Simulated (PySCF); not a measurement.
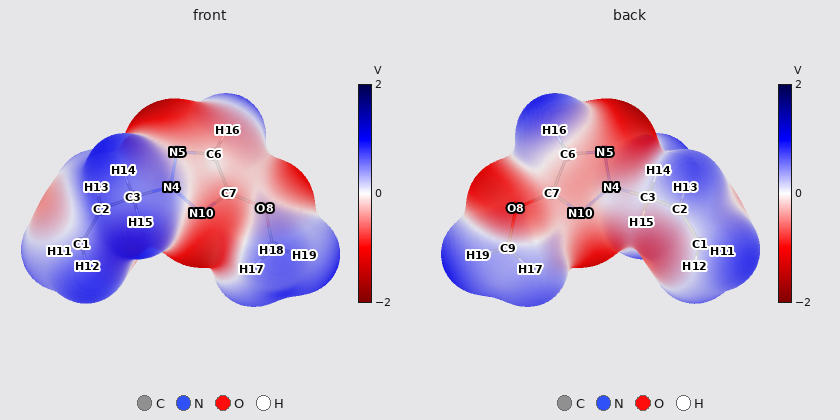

*C6H9N3O (SMILES C=CCn1ncc(OC)n1). The electrostatic potential painted on the density surface at 0.002 e/bohr³, seen from the front and from behind; the colour scale runs from red (negative) to blue (positive).*

Geometry: GFN2-xTB.

Method: PySCF 2.14.0, PBE0/pcSseg-1, SCF density, gas phase, non-relativistic.

```xyz
19

C     3.1871    1.1481   -0.1767
C     2.5189    0.0380   -0.4206
C     1.6621   -0.6684    0.5916
N     0.3297   -0.8554    0.0884
N     0.0116   -1.8032   -0.7534
C    -1.2704   -1.6184   -1.0220
C    -1.6967   -0.4951   -0.2894
O    -2.9293    0.0253   -0.2712
C    -3.0895    1.1500    0.5696
N    -0.6584   -0.0348    0.4004
H     3.7955    1.6231   -0.9268
H     3.1604    1.6260    0.7887
H     2.5455   -0.4336   -1.3933
H     2.0803   -1.6581    0.8023
H     1.5859   -0.0881    1.5127
H    -1.8197   -2.2519   -1.6835
H    -2.4484    1.9729    0.2428
H    -2.8374    0.8985    1.6031
H    -4.1369    1.4343    0.4945
```

Q: Describe the electrostatic potential map.

A: The most negative region (about −1.5 V) lies over N5, the most positive (about +1.0 V) over H15. N5 is a likely acceptor of a hydrogen bond.

Q: What dipole moment does the calculation give?

A: Its dipole moment is 1.72 D.

The PBE0/pcSseg-1 NMR shielding run behind this (19 atoms in its input) needed 2.4 min (wall time) on one thread (processor not recorded).
